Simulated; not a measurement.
**Geometry relaxation, with input and output: EuF2 (part 1 of 3)**

The run: geometry relaxation of EuF2 (24 atoms in the cell). Method and program: DFT PBEsol+U, scalar-relativistic, plane waves, PAW, Ueff = 6 eV on Eu f, spin-polarised.

The structure was built on a prototype by a generator; it need not be a known phase. It belongs to a series of runs on one base structure; here: the perfect supercell shaken and relaxed. Figures and captions count atoms from 1; the log counts them from 0 in places.

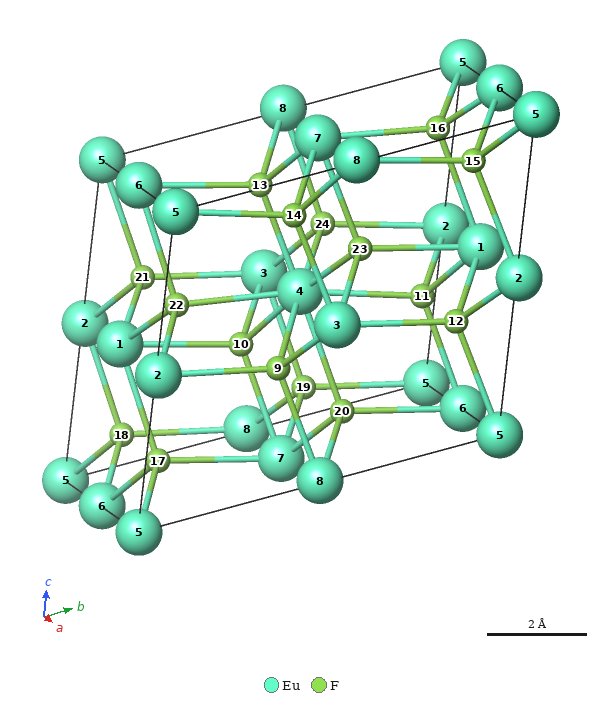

The input geometry (ball-and-stick view of the cell of the calculation, set on other vectors, seen slightly off an axis; atoms are numbered from 1 in the order of the input). An atom can appear more than once, as a periodic image.

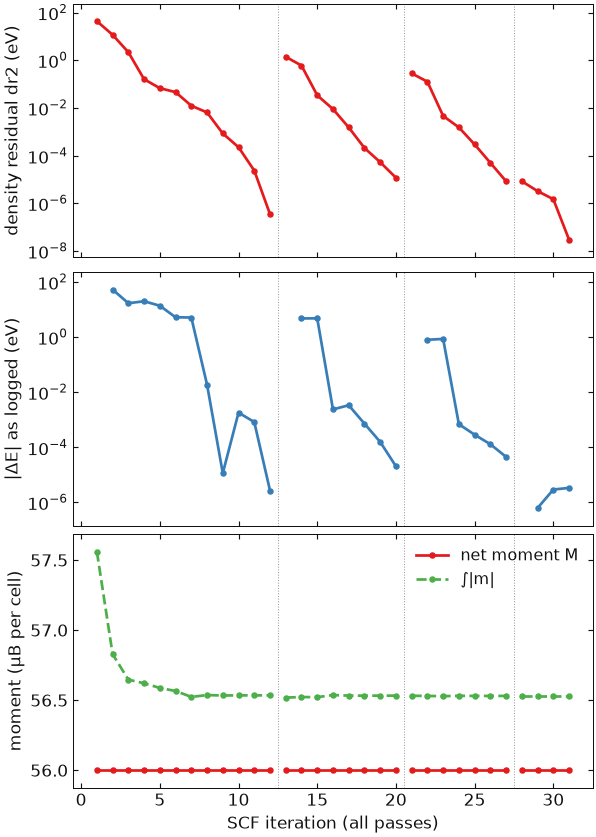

Convergence of the self-consistent field: density residual dr2, size of the energy change and magnetic moment against the SCF iteration. The dotted lines part the SCF passes of the relaxation: geometry steps, rejected trials and re-solves on a re-selected basis. The passes take 12, 8, 7 and 4 iterations. The net moment stays at 56.0 μB per cell.

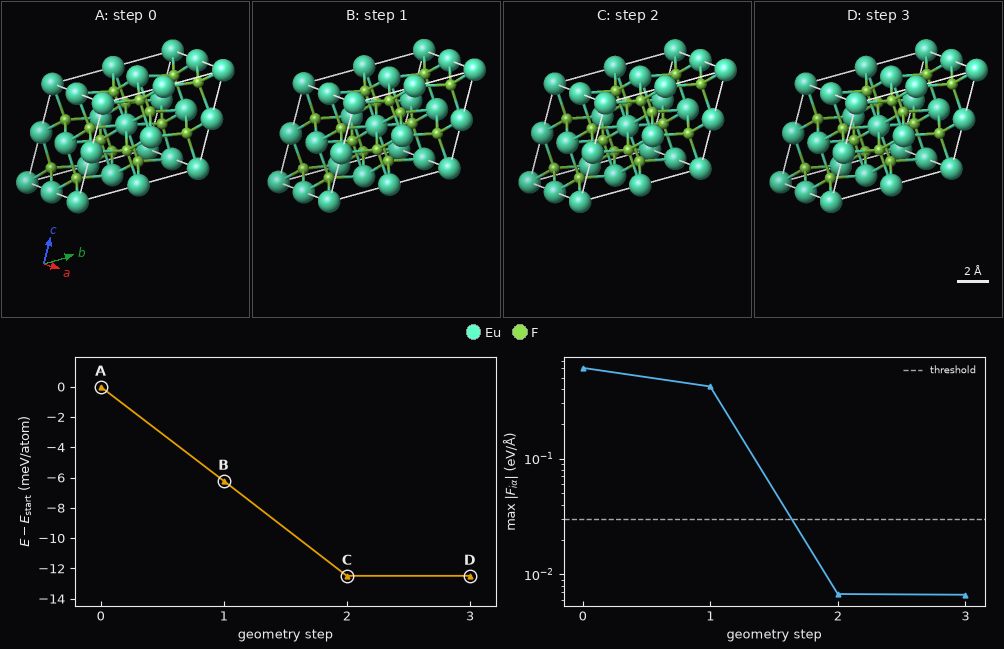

Frames of the relaxation (ball-and-stick view of the cell of the calculation, seen slightly off an axis) above the curves, on which the letters mark them (the first geometry is step 0 here and step 1 in the log).

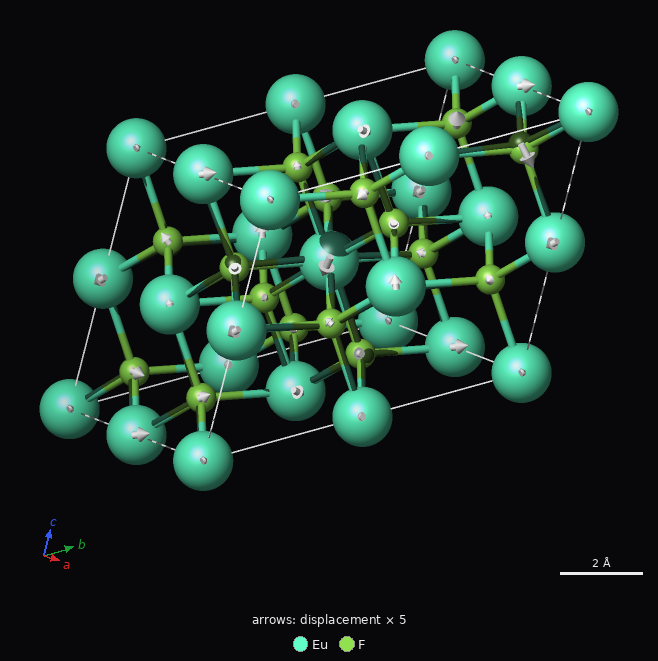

Start (faint) and end (solid) with the displacements as white arrows, magnified 5 times (ball-and-stick view of the cell of the calculation, seen slightly off an axis). The largest moves, 0.14 Å, are those of Eu4, F14 and F16. By element the largest moves are F 0.14 Å, Eu 0.14 Å. The cell doesn't change. Among the contacts that change: Eu4–F13 2.369 → 2.509 Å, Eu4–F9 2.642 → 2.509 Å, Eu8–F14 2.625 → 2.511 Å, Eu1–F16 2.625 → 2.511 Å. Among the angles that change: Eu7–F14–Eu8 102.9° → 109.5°, Eu3–F14–Eu5 114.7° → 109.5°, Eu1–F16–Eu5 104.4° → 109.5°. The space group (tolerance 0.01 Å) goes from P1 (No. 1) to Fm-3m (No. 225). After 3 geometry steps the energy has fallen by 12.5 meV per atom. Largest force component: 0.61 eV/Å at the start, 0.0067 eV/Å at the end. (Atoms are counted from 1 in the order of the input.)

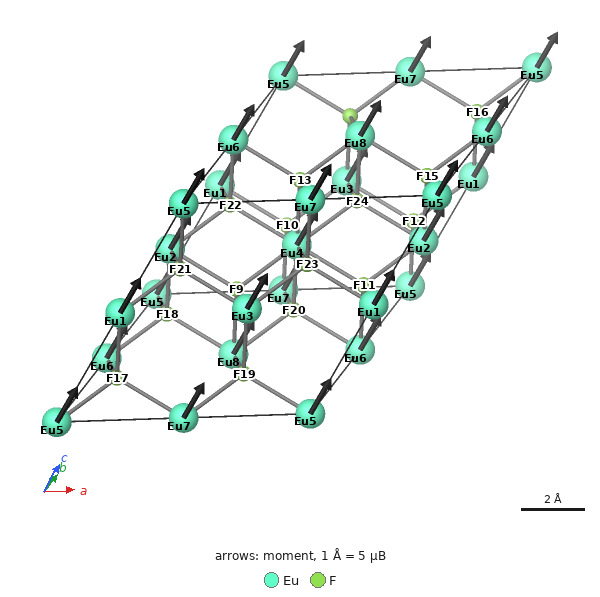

Magnetic moments of the sites as black arrows (ball-and-stick view of the cell of the calculation, seen at an oblique angle; atoms are numbered from 1 in the order of the input); small moments hardly show. The run is collinear, so the axis drawn is arbitrary. Site moments: all 8 Eu atoms (6.76 μB). They are counted near the atoms and needn't add up to the moment of the cell.

These pictures come from the run below.

## Input
```yaml
crystal:
  lattice:
    - [0.0, 5.7963071097, -5.7963071097]
    - [5.7963071097, 5.7963071097, 0.0]
    - [5.7963071097, 0.0, -5.7963071097]
  atoms:
    - { symbol: Eu, position: [0.0033408693, 0.0050861047, 0.5035196212], spin: 7.44 }
    - { symbol: Eu, position: [0.0067301862, 0.5004815427, 0.4885164095], spin: 7.44 }
    - { symbol: Eu, position: [0.5025416833, 0.0014003829, 0.4945242144], spin: 7.44 }
    - { symbol: Eu, position: [0.5028372904, 0.5010302711, 0.5147155162], spin: 7.44 }
    - { symbol: Eu, position: [0.0030580308, -0.0041210233, 0.9994274758], spin: 7.44 }
    - { symbol: Eu, position: [0.0039243556, 0.5008545116, 0.9997380715], spin: 7.44 }
    - { symbol: Eu, position: [0.496578005, -0.0091748121, 1.0005334911], spin: 7.44 }
    - { symbol: Eu, position: [0.505067249, 0.4899633143, 1.0075236972], spin: 7.44 }
    - { symbol: F, position: [0.3756791663, 0.3707235273, 0.3774245777] }
    - { symbol: F, position: [0.3760893861, 0.8816439886, 0.3705440832] }
    - { symbol: F, position: [0.8789441779, 0.3798088881, 0.3685416519] }
    - { symbol: F, position: [0.8693050148, 0.8795563919, 0.3740434894] }
    - { symbol: F, position: [0.3776353131, 0.3765477729, 0.8682838664] }
    - { symbol: F, position: [0.3678313649, 0.8813213041, 0.8594243833] }
    - { symbol: F, position: [0.8672719306, 0.3839496402, 0.8756647065] }
    - { symbol: F, position: [0.8688837418, 0.8654385726, 0.8954178424] }
    - { symbol: F, position: [0.1174483343, 0.119449523, 0.1287911987] }
    - { symbol: F, position: [0.1197576712, 0.6241780673, 0.1271218445] }
    - { symbol: F, position: [0.6234852493, 0.1192277745, 0.1225813805] }
    - { symbol: F, position: [0.6319476569, 0.6275397009, 0.1236871553] }
    - { symbol: F, position: [0.1289795005, 0.131011339, 0.6144881507] }
    - { symbol: F, position: [0.1205530817, 0.6352080462, 0.6129601362] }
    - { symbol: F, position: [0.6299323123, 0.120500636, 0.631845676] }
    - { symbol: F, position: [0.6279207206, 0.6229022251, 0.6292370738] }
basis:
  ecutwfc: 420
  xc_grid: 2
kpoints:
  mp_grid: { grid: [2, 2, 2], shift: [0.0, 0.0, 0.0] }
hamiltonian:
  xc: pbesol
  hubbard: { sites: [{ species: Eu, l: f, u_eff: 6.0 }] }
scf:
  occupations: { method: gaussian, width: 0.02 }
  lower_state_search: "off"
output:
  forces: true
  stress: false
  eigenvalues: true
  populations: true
magnetization:
  spin_polarized: true
relax:
  adjacent_minimum: "off"
  f_tol: 0.03
  max_steps: 25
```

Launch command:
```bash
dft run input.yaml --threads 8 --pin off --max-ram 14336MiB --backend cpu --events-out ev --progress --plain --runs-dir out
```

## Log
```
Eu: projections on atomic orbitals take those of the free atom [Kr 4d10] 4f7 5s2 5p6 5d0 6s2, of charge +0.00 (hamiltonian.pseudopotentials.projection_atoms); the dataset's partial waves leave at most 1.0e-3 of an orbital's norm unspanned inside its sphere
F: projections on atomic orbitals take those of the free atom [He] 2s2 2p5, of charge +0.00 (hamiltonian.pseudopotentials.projection_atoms); the dataset's partial waves leave at most 1.6e-8 of an orbital's norm unspanned inside its sphere
Engine: dft, x86_64-unknown-linux-gnu
Pseudopotentials: kind: paw
Pseudopotential: Eu, paw, valence charge 17, recommended cutoff 420 eV (normal), Eu.paw
Pseudopotential: F, paw, valence charge 7, recommended cutoff 420 eV (normal), F.paw
Functional definition: PBEsol
  exchange = pbesol_x
  correlation = pbesol_c
Crystal: 24 atoms, lattice volume = 389.479 Å³
Basis set: ecut = 420 eV, 7631 PW (Γ), exchange–correlation on 120×120×120 points (8 copies of the dense FFT grid, shifted against one another)
Bands: 185, of which v1, the nominal top of the filled ones, is band 124 counted from 1 (123 counted from 0)
Symmetry: 1 space group operations
Space group: P1 (ITA 1), of the structure as read, at distance tolerance 7.3e-5 Å
Magnetic group: BNS 1.1 (UNI 1), of the structure as read, at distance tolerance 7.3e-5 Å
k-points: 8
Non-local potential: Eu, projectors of the file, l = 0: 3, l = 1: 2, l = 2: 2, l = 3: 3
Non-local potential: F, projectors of the file, l = 0: 2, l = 1: 2, l = 2: 1
PAW form: soft (Blöchl's): semilocal exchange-correlation on the pseudo side does not see the compensation charge
PAW frozen core: Eu, regenerated for the run's functional, and the local potential with it (the file was generated under x = pbe(κ = 0.804, μ = 0.2195149727645171), c = pbe(β = 0.06672455060314922))
PAW frozen core: F, regenerated for the run's functional, and the local potential with it (the file was generated under x = pbe(κ = 0.804, μ = 0.2195149727645171), c = pbe(β = 0.06672455060314922))
PAW one-centre angular grid: Eu, 590 points (default); XC on 64 Gauss nodes
PAW one-centre angular grid: F, 110 points (default); XC on 64 Gauss nodes
Initial density: superposition of atomic densities (chi_scale 0.1, normalization cell)
Starting moments: Σ|m| = 59.52 μB on 8 of 24 sites
Initial wavefunctions: pseudopotential atomic-orbital guess
Functional: x = pbesol(κ = 0.804, μ = 0.12345679012345678), c = pbesol(β = 0.046)
SCF iter   1: F=—  HF=-82158.954822 eV  |F-HF|=—  |Δ(HF+E_count)|=         —  Δρ=2.89e-1 (↑2.89e-1 ↓2.16e-1)  dr2=4.32e1  dr2_m=2.22e2  M=56.000 μB ∫|m|=57.559 μB  β_m=1.00  ethr=3.10e-3  ⟨swp⟩=5.9  Hψ=10849  notcnv=0  defer=76
preconditioner: auto → Resta (q_TF=auto, 2.531 Å⁻¹)  ε∞=4.1  [insulator: Δε(μ)=4.496 eV  Ē_g=16.345 eV  σ=0.020 eV  W_gap=1.00  n_scr=112 (ndim 8)  ℏωp=28.7 eV  f_vac=0.000  D(μ)=0.00/eV (n_scr^D=0)  ε∞_Penn≈4.1]
spin=Collinear: Resta preconditioning applied to the charge; magnetization (m = ρ↑ − ρ↓) channel mixes plain (no charge-response kernel on spin).
SCF iter   2: F=—  HF=-82106.156927 eV  |F-HF|=—  |Δ(HF+E_count)|=    5.28e1  Δρ=5.76e-2 (↑5.76e-2 ↓2.50e-2)  dr2=1.16e1  dr2_m=4.56e0  M=56.000 μB ∫|m|=56.827 μB  β_m=1.00  ethr=3.10e-3  ⟨swp⟩=3.7  Hψ=7439  notcnv=0  defer=432
SCF iter   3: F=—  HF=-82123.059775 eV  |F-HF|=—  |Δ(HF+E_count)|=    1.69e1  Δρ=1.54e-2 (↑1.54e-2 ↓1.22e-2)  dr2=2.16e0  dr2_m=8.33e-2  M=56.000 μB ∫|m|=56.645 μB  β_m=1.00  ethr=3.10e-3  ⟨swp⟩=6.0  Hψ=7759  notcnv=0  defer=443
SCF iter   4: F=—  HF=-82142.914438 eV  |F-HF|=—  |Δ(HF+E_count)|=    1.99e1  Δρ=7.11e-3 (↑7.11e-3 ↓3.45e-3)  dr2=1.59e-1  dr2_m=6.08e-2  M=56.000 μB ∫|m|=56.619 μB  β_m=0.30  ethr=8.71e-4  ⟨swp⟩=5.4  Hψ=7193  notcnv=0  defer=451
SCF iter   5: F=—  HF=-82156.583751 eV  |F-HF|=—  |Δ(HF+E_count)|=    1.37e1  Δρ=5.30e-3 (↑5.08e-3 ↓5.30e-3)  dr2=6.71e-2  dr2_m=7.32e-2  M=56.000 μB ∫|m|=56.586 μB  β_m=0.30  ethr=6.41e-5  ⟨swp⟩=5.2  Hψ=6363  notcnv=0  defer=459
Mixer restart at iter 5: flushing history
spin-set hold released at iteration 5 (site moments contracting): the magnetisation degrees of freedom join the quasi-Newton model from the next iteration; the mixer history was flushed
SCF iter   6: F=—  HF=-82161.803896 eV  |F-HF|=—  |Δ(HF+E_count)|=    5.22e0  Δρ=5.35e-3 (↑4.66e-3 ↓5.35e-3)  dr2=4.57e-2  dr2_m=7.71e-2  M=56.000 μB ∫|m|=56.564 μB  β_m=0.63  ethr=2.70e-5  ⟨swp⟩=4.4  Hψ=6194  notcnv=0  defer=467
SCF iter   7: F=—  HF=-82166.910971 eV  |F-HF|=—  |Δ(HF+E_count)|=    5.11e0  Δρ=3.03e-3 (↑3.03e-3 ↓1.46e-3)  dr2=1.23e-2  dr2_m=1.69e-2  M=56.000 μB ∫|m|=56.522 μB  β_m=0.78  ethr=1.84e-5  ⟨swp⟩=6.7  Hψ=9007  notcnv=0  defer=461
SCF iter   8: F=—  HF=-82166.929699 eV  |F-HF|=—  |Δ(HF+E_count)|=   1.87e-2  Δρ=7.10e-4 (↑7.10e-4 ↓6.94e-4)  dr2=6.43e-3  dr2_m=1.46e-4  M=56.000 μB ∫|m|=56.535 μB  β_m=0.69  ethr=4.97e-6  ⟨swp⟩=5.0  Hψ=6233  notcnv=0  defer=456
SCF iter   9: F=—  HF=-82166.929710 eV  |F-HF|=—  |Δ(HF+E_count)|=   1.14e-5  Δρ=3.01e-4 (↑3.01e-4 ↓1.86e-4)  dr2=8.44e-4  dr2_m=1.08e-4  M=56.000 μB ∫|m|=56.532 μB  β_m=0.74  ethr=2.59e-6  ⟨swp⟩=4.8  Hψ=5516  notcnv=0  defer=434
SCF iter  10: F=—  HF=-82166.931511 eV  |F-HF|=—  |Δ(HF+E_count)|=   1.80e-3  Δρ=9.02e-5 (↑9.02e-5 ↓7.90e-5)  dr2=2.24e-4  dr2_m=6.68e-7  M=56.000 μB ∫|m|=56.533 μB  β_m=0.87  ethr=3.40e-7  ⟨swp⟩=2.7  Hψ=4575  notcnv=0  defer=432
SCF iter  11: F=—  HF=-82166.932330 eV  |F-HF|=—  |Δ(HF+E_count)|=   8.20e-4  Δρ=5.08e-5 (↑5.08e-5 ↓4.72e-5)  dr2=2.34e-5  dr2_m=1.79e-7  M=56.000 μB ∫|m|=56.533 μB  β_m=0.71  ethr=9.02e-8  ⟨swp⟩=2.6  Hψ=4854  notcnv=0  defer=431
SCF iter  12: F=-82166.932334 eV  HF=-82166.932333 eV  |F-HF|=5.50e-7  |Δ(HF+E_count)|=   2.67e-6  Δρ=9.10e-6 (↑7.12e-6 ↓9.10e-6)  dr2=3.48e-7  dr2_m=5.41e-8  M=56.000 μB ∫|m|=56.533 μB  ethr=9.07e-9  ⟨swp⟩=14.1  Hψ=16464  notcnv=0
SCF 1 converged in 12 iterations: F = -82166.932334 eV  dr2 = 3.48e-7
  greatest PAW one-centre occupation: 1.000 electrons in one spin orbital (limit 2), on the Eu atom at site 2 (counted from 0), in its partial waves of l = 0
relax step   1: F+E_penalty+E_count = -82166.93233362 eV  Δ(F+E_penalty+E_count) = +0.000e0 eV  max|allowed force component| = 6.065e-1 eV/Å  Δτ_max = 0.0000 Å  (12 SCF iters, dr2 threshold 2.25e-5 eV, accepted)
Initial density: handed on by an earlier stage of this run
Starting moments: Σ|m| = 59.52 μB on 8 of 24 sites; this step starts from the density that it was given
Initial wavefunctions: those handed on with the density
iter 1 solved again at ethr=5.61e-4 eV; its pass at ethr=3.10e-3 eV (dr2=1.39e0 eV) is discarded
```

Run time: the PBEsol+U relaxation behind this (24 atoms in its input) took 29 s (wall time) on 8 threads of Intel Xeon 6975P-C (Granite Rapids), with a peak memory of 3.1 GiB. The host was shared with other jobs. The program was a development build.
